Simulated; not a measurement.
# Ta2N(OH)2 MXene monolayer in a perpendicular field

Wanted: the out-of-plane response of the Ta2N(OH)2 MXene monolayer. A positive field points along +c.

Calculated with an electronic-structure code; plane-wave DFT, PBE-D3(BJ), built-in PAW (set soft_1); PAW set soft_1, in the first sound run; inputs show where later runs differ.

## Step 1: The starting structure

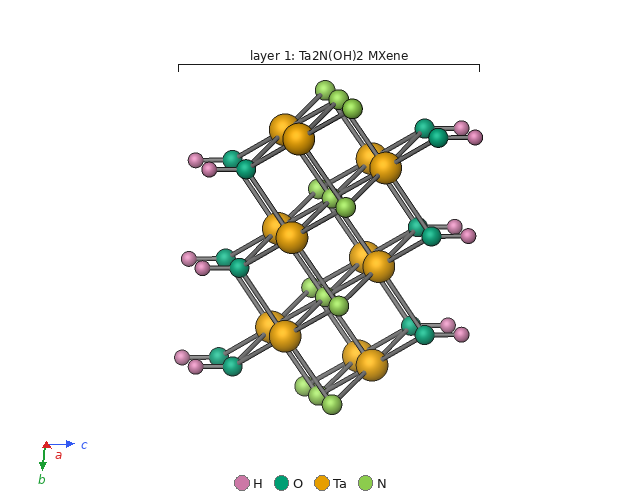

The starting structure, seen from the side, with the c axis across the page (hydrogen pink, oxygen teal, tantalum orange, nitrogen green). 2×3×1 cells are drawn. Some periodic images of atoms are drawn too.

The cell holds 7 atoms: 2 H, 2 O, 2 Ta and 1 N. Its edges and angles: a = 3.155 Å, b = 3.155 Å, c = 44.782 Å, α = 90.0°, β = 90.0°, γ = 120.0°. Vacuum lies along c.

Structure file:

```cif
data_structure
_symmetry_space_group_name_H-M 'P 1'
_symmetry_Int_Tables_number 1
_cell_length_a 3.1546
_cell_length_b 3.1546
_cell_length_c 44.7817
_cell_angle_alpha 90.000
_cell_angle_beta 90.000
_cell_angle_gamma 120.000
_cell_volume 385.94
loop_
_atom_site_label
_atom_site_type_symbol
_atom_site_fract_x
_atom_site_fract_y
_atom_site_fract_z
_atom_site_occupancy
H1 H 0.33333 0.66667 0.42316 1
O2 O 0.33333 0.66667 0.44505 1
Ta3 Ta 0.66667 0.33333 0.47220 1
N4 N 0.00000 0.00000 0.50000 1
Ta5 Ta 0.33333 0.66667 0.52780 1
O6 O 0.66667 0.33333 0.55495 1
H7 H 0.66667 0.33333 0.57684 1
```

## Step 2: Relaxing the slab

The starting cell is a guess, so the in-plane lattice and the atoms are relaxed first, with the slab cut off from its images along the normal.

input.yaml reads:

```yaml
crystal:
  lattice:
    - [3.15458, 0.0, 0.0]
    - [-1.57729, 2.7319464183, 0.0]
    - [0.0, 0.0, 44.781688773]
  atoms:
    - { symbol: H, position: [0.3333333333, 0.6666666667, 0.4231640324] }
    - { symbol: O, position: [0.3333333333, 0.6666666667, 0.4450479771] }
    - { symbol: Ta, position: [0.6666666667, 0.3333333333, 0.4722048619] }
    - { symbol: "N", position: [0.0, 0.0, 0.5] }
    - { symbol: Ta, position: [0.3333333333, 0.6666666667, 0.5277951381] }
    - { symbol: O, position: [0.6666666667, 0.3333333333, 0.5549520229] }
    - { symbol: H, position: [0.6666666667, 0.3333333333, 0.5768359676] }
  periodic: [true, true, false]
kpoints:
  mp_grid: { grid: [12, 12, 1] }
hamiltonian:
  xc: pbe
  dispersion: d3bj
  pseudopotentials: { kind: paw, paw: { folder: soft_1 } }
scf:
  occupations: { method: fermi_dirac, width: 0.05 }
  convergence: { dr2_threshold: 1.0e-09 }
relax:
  f_tol: 0.004
  max_steps: 90
  cell: {}
output:
  write_potential: true
  write_density: true
  volumetric_format: npy
```

On the command line:

```
dft run input.yaml --threads 4 --pin off --max-ram 6144MiB --backend cpu --events-out ev --progress --plain --runs-dir out
```

Numbers of over 12 decimals in the logs are rounded to 6 here.

What it wrote:

```text
Warning: relax.cell: scf.convergence.dr2_threshold = 1e-9 eV is looser than the 2.45621433113e-10 eV advised for a relaxation that steers and ends on the stress (1e-10 eV for each atom of the cell: 7, times the square of relax.cell.stress_2d_tol = 0.05 N/m over 16.9 Å (the atoms' height at the walk's start and 5 Å past either face), 2.962e-2 GPa, over a crystal's default 0.05). What an SCF threshold leaves in a stress goes as its square root, and in the free energy as the threshold itself, and one threshold admits the most on a small cell: [figures from the program's tests cut] Set scf.convergence.dr2_threshold to 2.45621433113e-10 eV or tighter. [rest of the remark cut]
Engine: dft, aarch64-unknown-linux-gnu
Pseudopotentials: kind: paw
Pseudopotential: H, paw, valence charge 1, recommended cutoff 420 eV (normal), soft_1/H.paw
Pseudopotential: O, paw, valence charge 6, recommended cutoff 420 eV (normal), soft_1/O.paw
Pseudopotential: Ta, paw, valence charge 13, recommended cutoff 420 eV (normal), soft_1/Ta.paw
Pseudopotential: N, paw, valence charge 5, recommended cutoff 420 eV (normal), soft_1/N.paw
Functional definition: PBE
  parameter kappa = 0.804
  parameter beta = 0.066725
  exchange = pbe_x(kappa = kappa, mu = beta*pi^2/3)
  correlation = pbe_c(beta = beta)
Crystal: 7 atoms, lattice volume = 385.935 Å³
Basis set: ecut = 420 eV, 7457 PW (Γ), exchange–correlation on 48×48×600 points (8 copies of the dense FFT grid, shifted against one another)
Bands: 30, of which v1, the nominal top of the filled ones, is band 23 counted from 1 (22 counted from 0)
Symmetry: 12 space group operations
Space group: P-3m1 (ITA 164), of the structure as read, at distance tolerance 7.3e-5 Å
k-points: 19 of 144
Non-local potential: H, projectors of the file, l = 0: 2, l = 1: 1
Non-local potential: O, projectors of the file, l = 0: 2, l = 1: 2, l = 2: 1
Non-local potential: Ta, projectors of the file, l = 0: 3, l = 1: 2, l = 2: 2, l = 3: 1
Non-local potential: N, projectors of the file, l = 0: 2, l = 1: 2, l = 2: 1
PAW form: soft (Blöchl's): semilocal exchange-correlation on the pseudo side does not see the compensation charge
PAW one-centre angular grid: H, 110 points (default); XC on 64 Gauss nodes
PAW one-centre angular grid: O, 110 points (default); XC on 64 Gauss nodes
PAW one-centre angular grid: Ta, 590 points (default); XC on 64 Gauss nodes
PAW one-centre angular grid: N, 110 points (default); XC on 64 Gauss nodes
Initial density: superposition of atomic densities (neutral atoms: chi_scale 0, normalization atom)
Initial wavefunctions: pseudopotential atomic-orbital guess
Functional: x = pbe(κ = 0.804, μ = 0.219515), c = pbe(β = 0.066725)
SCF iter   1: F=—  HF=-21424.739745 eV  |F-HF|=—  |Δ(HF+E_count)|=         —  Δρ=6.23e-2  dr2=2.29e1  ethr=3.10e-3  ⟨swp⟩=16.6  Hψ=4306  notcnv=0
preconditioner: auto → LDOS  [metal: Δε(μ)=0.014 eV  Ē_g=11.167 eV  σ=0.050 eV  W_gap=0.07  n_scr=26 (ndim 8)  ℏωp=9.5 eV  f_vac=0.788  D(μ)=4.60/eV (n_scr^D=20)  β→1.0]
SCF iter   2: F=—  HF=-21420.871383 eV  |F-HF|=—  |Δ(HF+E_count)|=    3.87e0  Δρ=4.23e-2  dr2=9.48e0  ethr=3.10e-3  ⟨swp⟩=7.5  Hψ=2102  notcnv=0  defer=17
SCF iter   3: F=—  HF=-21419.597555 eV  |F-HF|=—  |Δ(HF+E_count)|=    1.27e0  Δρ=8.88e-3  dr2=9.21e-1  ethr=3.10e-3  ⟨swp⟩=6.1  Hψ=1657  notcnv=0  defer=14
SCF iter   4: F=—  HF=-21419.522184 eV  |F-HF|=—  |Δ(HF+E_count)|=   7.54e-2  Δρ=3.94e-3  dr2=5.04e-2  ethr=2.05e-3  ⟨swp⟩=4.1  Hψ=1020  notcnv=0  defer=13
SCF iter   5: F=—  HF=-21419.521098 eV  |F-HF|=—  |Δ(HF+E_count)|=   1.09e-3  Δρ=7.77e-4  dr2=1.29e-2  ethr=1.12e-4  ⟨swp⟩=4.1  Hψ=1429  notcnv=0  defer=12
SCF iter   6: F=—  HF=-21419.521282 eV  |F-HF|=—  |Δ(HF+E_count)|=   1.84e-4  Δρ=2.23e-4  dr2=9.37e-4  ethr=2.88e-5  ⟨swp⟩=2.5  Hψ=1009  notcnv=0  defer=12
SCF iter   7: F=—  HF=-21419.521269 eV  |F-HF|=—  |Δ(HF+E_count)|=   1.27e-5  Δρ=4.42e-5  dr2=2.94e-5  ethr=2.08e-6  ⟨swp⟩=3.4  Hψ=1147  notcnv=0  defer=12
SCF iter   8: F=—  HF=-21419.521255 eV  |F-HF|=—  |Δ(HF+E_count)|=   1.41e-5  Δρ=1.38e-5  dr2=7.12e-7  ethr=6.53e-8  ⟨swp⟩=4.1  Hψ=1321  notcnv=0  defer=12
SCF iter   9: F=—  HF=-21419.521063 eV  |F-HF|=—  |Δ(HF+E_count)|=   1.91e-4  Δρ=4.26e-6  dr2=2.01e-7  ethr=1.58e-9  ⟨swp⟩=3.7  Hψ=1254  notcnv=0  defer=12
SCF iter  10: F=—  HF=-21419.521064 eV  |F-HF|=—  |Δ(HF+E_count)|=   6.46e-8  Δρ=1.34e-6  dr2=1.89e-8  ethr=4.47e-10  ⟨swp⟩=3.9  Hψ=1217  notcnv=0  defer=12
SCF iter  11: F=-21419.521064 eV  HF=-21419.521064 eV  |F-HF|=2.31e-9  |Δ(HF+E_count)|=   6.75e-8  Δρ=3.06e-7  dr2=7.62e-10  ethr=2.22e-12  ⟨swp⟩=11.5  Hψ=5470  notcnv=0
SCF 1 converged in 11 iterations: F = -21419.521064 eV  dr2 = 7.62e-10
  greatest PAW one-centre occupation: 0.999 electrons in one spin orbital (limit 2), on the Ta atom at site 4 (counted from 0), in its partial waves of l = 0
relax step   1: F+E_penalty+E_count = -21419.52106362 eV  Δ(F+E_penalty+E_count) = +0.000e0 eV  max|allowed force component| = 2.958e0 eV/Å  Δτ_max = 0.0000 Å  P = -4.158 N/m  Ω = 385.935 Å³  fix = [c, alpha, beta]  reactions: c -0.000 N/m  (11 SCF iters, accepted)
Crystal: 7 atoms, lattice volume = 372.122 Å³
Basis set: ecut = 420 eV, 7229 PW (Γ), exchange–correlation on 48×48×600 points (8 copies of the dense FFT grid, shifted against one another)
Initial density: handed on by an earlier stage of this run
Initial wavefunctions: those handed on with the density
iter 1 solved again at ethr=4.36e-4 eV; its pass at ethr=3.10e-3 eV (dr2=1.96e-1 eV) is discarded
SCF iter   1: F=—  HF=-21420.014053 eV  |F-HF|=—  |Δ(HF+E_count)|=         —  Δρ=8.73e-3  dr2=1.98e-1  ethr=4.36e-4  ⟨swp⟩=2.8  Hψ=4839  notcnv=0
preconditioner: auto → LDOS  [metal: Δε(μ)=0.084 eV  Ē_g=9.906 eV  σ=0.050 eV  W_gap=0.39  n_scr=26 (ndim 8)  ℏωp=9.6 eV  f_vac=0.773  D(μ)=2.79/eV (n_scr^D=16)  β→1.0]
SCF iter   2: F=—  HF=-21419.973893 eV  |F-HF|=—  |Δ(HF+E_count)|=   4.02e-2  Δρ=1.97e-3  dr2=1.57e-2  ethr=4.36e-4  ⟨swp⟩=3.4  Hψ=1132  notcnv=0
SCF iter   3: F=—  HF=-21419.973436 eV  |F-HF|=—  |Δ(HF+E_count)|=   4.57e-4  Δρ=6.53e-4  dr2=2.74e-3  ethr=3.49e-5  ⟨swp⟩=3.7  Hψ=1462  notcnv=0
SCF iter   4: F=—  HF=-21419.972778 eV  |F-HF|=—  |Δ(HF+E_count)|=   6.57e-4  Δρ=1.47e-4  dr2=3.23e-4  ethr=6.10e-6  ⟨swp⟩=3.1  Hψ=1205  notcnv=0
SCF iter   5: F=—  HF=-21419.972786 eV  |F-HF|=—  |Δ(HF+E_count)|=   7.57e-6  Δρ=8.84e-5  dr2=1.39e-4  ethr=7.17e-7  ⟨swp⟩=3.5  Hψ=1158  notcnv=0
SCF iter   6: F=—  HF=-21419.972780 eV  |F-HF|=—  |Δ(HF+E_count)|=   6.30e-6  Δρ=3.02e-5  dr2=6.58e-6  ethr=3.09e-7  ⟨swp⟩=2.8  Hψ=974  notcnv=0
[...]
relax step   7: F+E_penalty+E_count = -21420.21983574 eV  Δ(F+E_penalty+E_count) = -1.426e-3 eV  max|allowed force component| = 9.394e-2 eV/Å  Δτ_max = 0.0082 Å  P = -0.018 N/m  Ω = 406.630 Å³  energy of the carried Pulay correction = -8.949e-3 eV  fix = [c, alpha, beta]  reactions: c -0.000 N/m  (9 SCF iters, accepted)
relax step   8: F+E_penalty+E_count = -21420.22000212 eV  Δ(F+E_penalty+E_count) = -1.664e-4 eV  max|allowed force component| = 3.858e-3 eV/Å  Δτ_max = 0.0016 Å  P = -0.018 N/m  Ω = 406.682 Å³  energy of the carried Pulay correction = -8.971e-3 eV  fix = [c, alpha, beta]  reactions: c -0.000 N/m  (8 SCF iters, accepted)
relax step   9: F+E_penalty+E_count = -21420.23249282 eV  Δ(F+E_penalty+E_count) = -1.249e-2 eV  max|allowed force component| = 1.715e-3 eV/Å  Δτ_max = 0.0000 Å  P = +0.241 N/m  Ω = 406.682 Å³  fix = [c, alpha, beta]  reactions: c +0.000 N/m  stress off target by 2.41e-1 N/m on what of the cell is left free  SCF on the basis re-selected at this cell (its energy is not comparable with the rows above)  (8 SCF iters)
relax step  10: F+E_penalty+E_count = -21420.23232414 eV  Δ(F+E_penalty+E_count) = +1.687e-4 eV  max|allowed force component| = 2.608e-3 eV/Å  Δτ_max = 0.0033 Å  P = +0.054 N/m  Ω = 407.500 Å³  energy of the carried Pulay correction = -3.445e-4 eV  fix = [c, alpha, beta]  reactions: c +0.000 N/m  (7 SCF iters, accepted)
relax step  11: F+E_penalty+E_count = -21420.23222467 eV  Δ(F+E_penalty+E_count) = +9.946e-5 eV  max|allowed force component| = 1.703e-2 eV/Å  Δτ_max = 0.0006 Å  P = +0.001 N/m  Ω = 407.734 Å³  energy of the carried Pulay correction = -4.442e-4 eV  fix = [c, alpha, beta]  reactions: c +0.000 N/m  (6 SCF iters, accepted)
relax step  12: F+E_penalty+E_count = -21420.23223669 eV  Δ(F+E_penalty+E_count) = -1.202e-5 eV  max|allowed force component| = 2.923e-4 eV/Å  Δτ_max = 0.0004 Å  P = -0.002 N/m  Ω = 407.727 Å³  energy of the carried Pulay correction = -4.408e-4 eV  fix = [c, alpha, beta]  reactions: c -0.000 N/m  (6 SCF iters, accepted)
iter 1 solved again at ethr=1.14e-7 eV; its pass at ethr=3.10e-3 eV (dr2=5.14e-5 eV) is discarded
SCF iter   1: F=—  HF=-21420.231945 eV  |F-HF|=—  |Δ(HF+E_count)|=         —  Δρ=2.77e-5  dr2=8.85e-7  ethr=1.14e-7  ⟨swp⟩=7.6  Hψ=7378  notcnv=0
preconditioner: auto → LDOS  [metal: Δε(μ)=0.064 eV  Ē_g=9.654 eV  σ=0.050 eV  W_gap=0.31  n_scr=26 (ndim 8)  ℏωp=9.2 eV  f_vac=0.787  D(μ)=2.23/eV (n_scr^D=14)  β→1.0]
SCF iter   2: F=—  HF=-21420.232667 eV  |F-HF|=—  |Δ(HF+E_count)|=   7.22e-4  Δρ=3.02e-6  dr2=3.33e-7  ethr=1.97e-9  ⟨swp⟩=5.0  Hψ=1362  notcnv=0
SCF iter   3: F=—  HF=-21420.232652 eV  |F-HF|=—  |Δ(HF+E_count)|=   1.53e-5  Δρ=2.24e-6  dr2=9.25e-8  ethr=7.41e-10  ⟨swp⟩=2.3  Hψ=725  notcnv=0
SCF iter   4: F=—  HF=-21420.232664 eV  |F-HF|=—  |Δ(HF+E_count)|=   1.19e-5  Δρ=1.17e-6  dr2=3.96e-8  ethr=2.06e-10  ⟨swp⟩=2.4  Hψ=752  notcnv=0
SCF iter   5: F=—  HF=-21420.232667 eV  |F-HF|=—  |Δ(HF+E_count)|=   2.82e-6  Δρ=6.13e-7  dr2=1.44e-8  ethr=8.80e-11  ⟨swp⟩=2.3  Hψ=717  notcnv=0
SCF iter   6: F=—  HF=-21420.232667 eV  |F-HF|=—  |Δ(HF+E_count)|=   4.83e-7  Δρ=1.96e-7  dr2=1.41e-9  ethr=3.21e-11  ⟨swp⟩=2.7  Hψ=802  notcnv=0
SCF iter   7: F=-21420.232667 eV  HF=-21420.232667 eV  |F-HF|=1.53e-10  |Δ(HF+E_count)|=   3.24e-9  Δρ=5.88e-8  dr2=2.09e-11  ethr=2.22e-12  ⟨swp⟩=19.8  Hψ=5084  notcnv=0
SCF 13 converged in 7 iterations: F = -21420.232667 eV  dr2 = 2.09e-11
relax step  13: F+E_penalty+E_count = -21420.23266737 eV  Δ(F+E_penalty+E_count) = -4.307e-4 eV  max|allowed force component| = 3.142e-4 eV/Å  Δτ_max = 0.0000 Å  P = +0.002 N/m  Ω = 407.727 Å³  fix = [c, alpha, beta]  reactions: c +0.000 N/m  stress off target by 1.55e-3 N/m on what of the cell is left free  SCF on the basis re-selected at this cell (its energy is not comparable with the rows above)  (7 SCF iters)
basis re-selected at this cell: Δ(F+E_penalty+E_count) = -4.307e-4 eV, ΔP = +0.003 N/m vs the last step (what re-selecting the basis moved, of the pressure what is left beyond the Pulay correction that the steps carried, after the strain that the cell walked since its last selection, with what the two solves' SCF thresholds leave and, on support functions, any second-order correction that the steps lacked; it is no m [...]
WARN: The output density's exchange-correlation potential varies sharply where the density is thin. Do not read a vacuum level from v_tot or v_xc, or from such a field of the output density. On a cell that repeats whose density bears no net charge and no dipole along the vacuum's axis use v_es (v_loc + v_h of the components); under efield.dipole_correction with no amplitude use v_es + v_field, which holds any externa [...]
SCF converged after 7 iterations
Free energy (F): -21420.232667 eV
Harris-Foulkes:  -21420.232667 eV  (|F-HF|=1.53e-10)
Internal energy: -21420.214356 eV  (E = F + TS)
E sigma→0 (E₀):  -21420.223512 eV
Entropy (-TS):   -0.018312 eV (-2.616 meV/atom)
Fermi energy:    -2.772104 eV
--- Per-component energies (eV) ---
  E_band       = -1112.032068
  E_kinetic    = 1287.008920
  E_local      = -188884.240583  (includes V_loc(G=0)·N_el)
  E_nonlocal   = 119.699432
  E_hartree    = 93714.761079
  E_xc         = -862.924314
  E_vxc        = -748.474430  (∫ρ·V_xc dr)
  E_paw        = -17065.111227  (= ΣΔE_a)
  E_vpaw       = -315.548125  (= ΣTr[D̂ρ^β])
  E_aug_tail   = 0.000726  (compensation charges beyond the density's cutoff)
  E_ewald      = 90271.855145
  E_disp       = -1.263534  (pairwise vdW)
  E_smearing   = -0.018312  (= −TS)
  E_closure    = -0.000000  (closes the sum)
  Σ components = -21420.232667   (vs F -21420.232667, Δ=0.00e0)
--- Forces (eV/Å), atoms counted from 1 ---
  atom   1  H      0.00000000    -0.00000000     0.00026193
  atom   2  O     -0.00000000    -0.00000000     0.00000257
  atom   3  Ta     0.00000000     0.00000000     0.00031424
  atom   4  N     -0.00000000     0.00000000     0.00000000
  atom   5  Ta     0.00000000    -0.00000000    -0.00031424
  atom   6  O      0.00000000     0.00000000    -0.00000257
  atom   7  H      0.00000000     0.00000000    -0.00026193
  max |Σ_I F_I| component: 1.76e-17 eV/Å
--- 2D stress c σ (N/m, compression-positive) ---
        0.001554       0.000000       0.000000
        0.000000       0.001554      -0.000000
        0.000000      -0.000000       0.000000
  P = ½ c Tr σ = 0.0016 N/m
--- Band table (eV; the first three rows and the last of 19) ---
  k-point 0: bands = [... 19 lower, -8.2117, -5.0057, -5.0057, -3.6200, -3.1422, -3.0210, -2.6468, -1.0148, ... 3 higher]
  k-point 1: bands = [... 19 lower, -8.3225, -5.1956, -4.8279, -3.4342, -3.0053, -2.9699, -2.4629, -1.1780, ... 3 higher]
  k-point 2: bands = [... 19 lower, -8.5536, -5.6279, -4.3610, -3.3242, -2.8008, -2.6036, -1.8995, -1.2891, ... 3 higher]
  k-point 18: bands = [... 19 lower, -9.3303, -4.3237, -4.3237, -3.7736, -0.8407, -0.8407, -0.2423, 0.8024, ... 3 higher]
  the weakly bound empty levels are not read free of the cell's end (no_gap_told)
--- Relaxed structure (11 steps of the walk, 10 accepted, 2 SCFs on fresh bases) ---
  F+E_penalty+E_count = -21420.23266737 eV   max|allowed force component| = 3.142e-4 eV/Å   (the final SCF, on the basis selected at the relaxed cell)
  cell:  # Å, volume = 407.7265 Å³
    - [3.242417, 0, 0]
    - [-1.621209, 2.808016, 0]
    - [0, 0, 44.781688773]
  atoms:
    - { symbol: H, position: [0.333333, 0.666667, 0.425896] }
    - { symbol: O, position: [0.333333, 0.666667, 0.447851] }
    - { symbol: Ta, position: [0.666667, 0.333333, 0.476722] }
    - { symbol: N, position: [0, 0, 0.500000] }
    - { symbol: Ta, position: [0.333333, 0.666667, 0.523278] }
    - { symbol: O, position: [0.666667, 0.333333, 0.552149] }
    - { symbol: H, position: [0.666667, 0.333333, 0.574104] }
```

Run time: 57 s. Hardware: 4 threads of Arm Neoverse V1, shared host; peak memory 0.85 GiB.

The steps of the relaxation:

| step | energy less that of the first step (eV) | largest force component (eV/Å) | volume (Å³) |
| --- | --- | --- | --- |
| 1 | 0.0000 | 2.9580 | 385.93 |
| 2 | -0.4515 | 0.6799 | 372.12 |
| 3 | -0.4172 | 3.1664 | 391.96 |
| 4 | -0.5928 | 0.3473 | 385.71 |
| 5 | -0.6893 | 0.3542 | 401.51 |
| 6 | -0.6973 | 0.1805 | 406.59 |
| 7 | -0.6988 | 0.0939 | 406.63 |
| 8 | -0.6989 | 0.0039 | 406.68 |
| 9* | -0.7114 | 0.0017 | 406.68 |
| 10 | -0.7113 | 0.0026 | 407.50 |
| 11 | -0.7112 | 0.0170 | 407.73 |
| 12 | -0.7112 | 0.0003 | 407.73 |
| 13* | -0.7116 | 0.0003 | 407.73 |

Relaxation steps marked * repeat the geometry before them on a plane-wave basis chosen anew for their cell, so energy and pressure can jump there. Relaxation step 3 was tried and not accepted.

The run keeps the 12 symmetry operations that it works with, so distortions that break them were not tested.

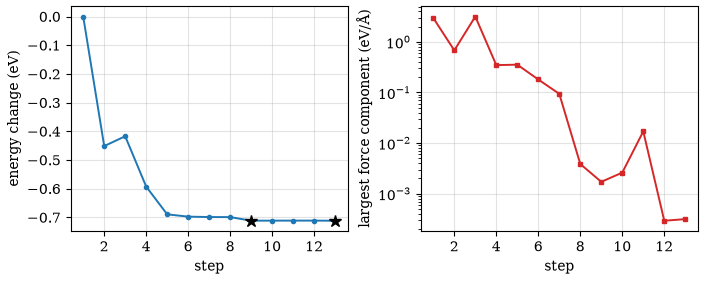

Energy and largest force along the relaxation. Stars mark steps on a basis chosen anew.

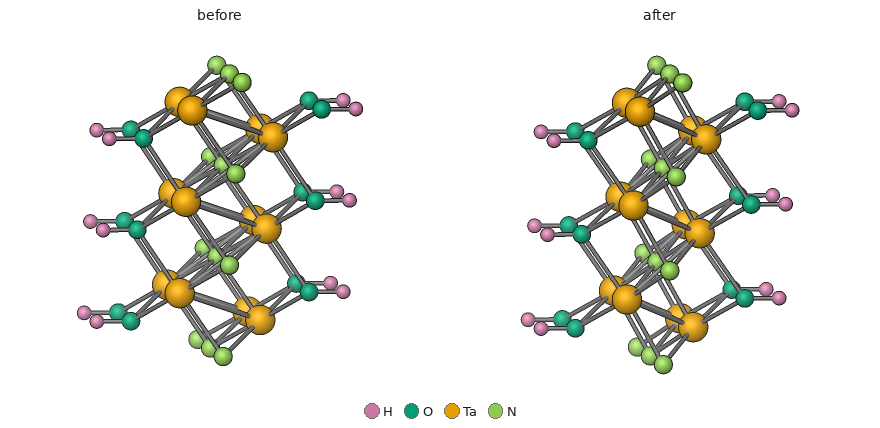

The structure before and after the relaxation, drawn at the same scale.

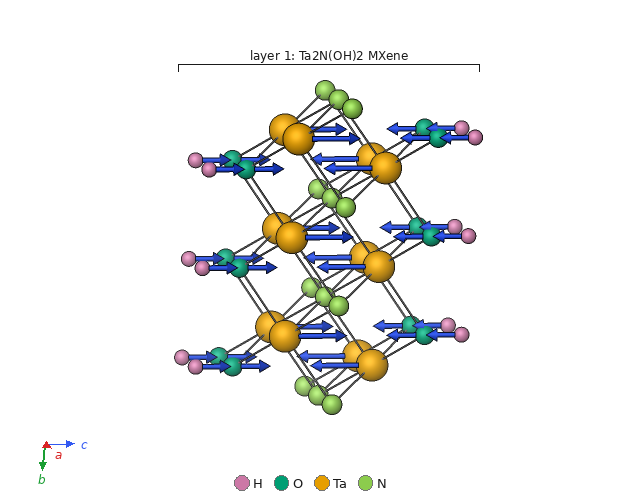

Displacements in the relaxation, exaggerated, measured against the changing cell; the longest in the cell stands for 0.20 Å. 2×3×1 cells are drawn. Some periodic images of atoms are drawn too.

| cell as run | before | after | change |
| --- | --- | --- | --- |
| a (Å) | 3.155 | 3.242 | +2.8 % |
| b (Å) | 3.155 | 3.242 | +2.8 % |

The atoms that moved most (Å, along periodic axes as changes of fractional coordinates times the final cell, across vacuum about the mean position):

| atom | dx | dy | dz | length |
| --- | --- | --- | --- | --- |
| Ta3 | 0.000 | 0.000 | 0.202 | 0.202 |
| Ta5 | 0.000 | 0.000 | -0.202 | 0.202 |
| O2 | 0.000 | 0.000 | 0.126 | 0.126 |
| O6 | 0.000 | 0.000 | -0.126 | 0.126 |
| H1 | 0.000 | 0.000 | 0.122 | 0.122 |
| H7 | 0.000 | 0.000 | -0.122 | 0.122 |

The relaxed structure:

```cif
data_structure
_symmetry_space_group_name_H-M 'P 1'
_symmetry_Int_Tables_number 1
_cell_length_a 3.2424
_cell_length_b 3.2424
_cell_length_c 44.7817
_cell_angle_alpha 90.000
_cell_angle_beta 90.000
_cell_angle_gamma 120.000
_cell_volume 407.73
loop_
_atom_site_label
_atom_site_type_symbol
_atom_site_fract_x
_atom_site_fract_y
_atom_site_fract_z
_atom_site_occupancy
H1 H 0.33333 0.66667 0.42590 1
O2 O 0.33333 0.66667 0.44785 1
Ta3 Ta 0.66667 0.33333 0.47672 1
N4 N 0.00000 0.00000 0.50000 1
Ta5 Ta 0.33333 0.66667 0.52328 1
O6 O 0.66667 0.33333 0.55215 1
H7 H 0.66667 0.33333 0.57410 1
```

Numbers from this step:

| Property | Result |
| --- | --- |
| energy at zero smearing | -21420.2235 eV |

The lattice constant a goes from 3.155 to 3.242 Å.

(Continued in part 2 of 3.)

[Logs are printed without paths, hosts, clocks, repeated set-up lines and the standing remarks that a program may print on its own settings, such as how far it seeks lower states.]

[Hosts, paths, dates, database ids (printed as entryN), source tags and the programs' standing remarks are cut or masked in the printed files.]

[Maps of the electrostatic potential energy from the program leave out the sawtooth potential of an applied field or a dipole correction, so their vacuum need not be flat; planar profiles and work functions include it.]
